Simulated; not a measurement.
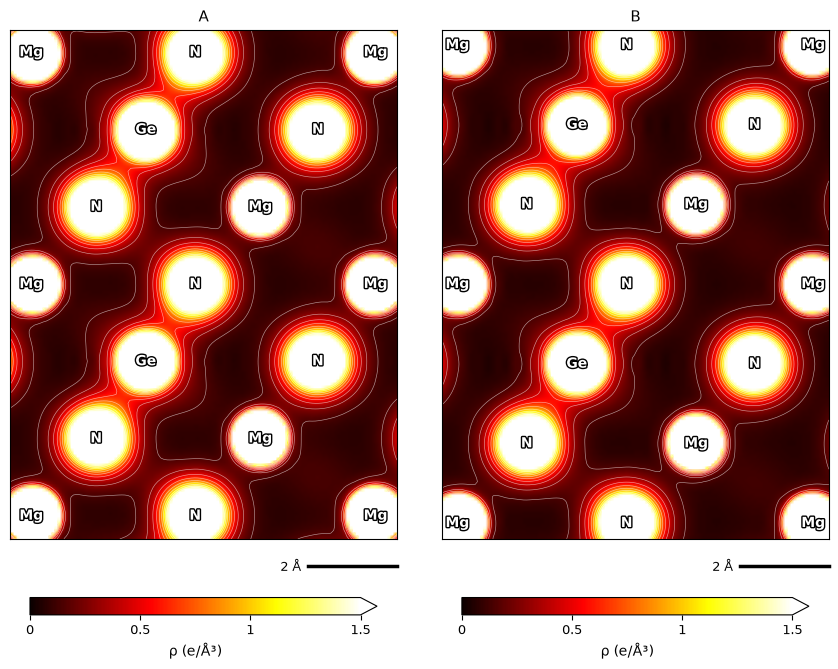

Mg2GeN3. The valence charge density (pseudo) of two cells that differ in size, on the (110) plane of each (indices in the axes of the calculation cell), at one length scale and on one colour scale: B has 11.1 Å³ an atom and A 10.1.

Space group P-3m1; a generated structure, not necessarily the stable one; computed without spin polarisation.

These are results of DFT PBE, scalar-relativistic, plane waves, PAW, not measurements.

The density is the valence pseudo-density of a PAW calculation; it isn't the true density close to the nuclei.

What does the compression do to the bonding and the properties?

From the larger cell to the smaller, the shortest Mg–N contact goes from 2.22 to 2.16 Å, and the density at its midpoint from 0.3 to 0.33 e/Å³; Ge–N goes from 2.11 to 2.06 Å, and the density at its midpoint from 0.59 to 0.65 e/Å³; the pressure goes from −12 to 0.0 GPa.

Wall times with 6 atoms in the input: PBE fixed-volume relaxation, 39 s; PBE single point, 63 s. They ran on one thread of Intel Xeon Platinum 8375C (Ice Lake). Each time covers all that its run computed. The hosts were shared, so the times are rough. The program was a development build.
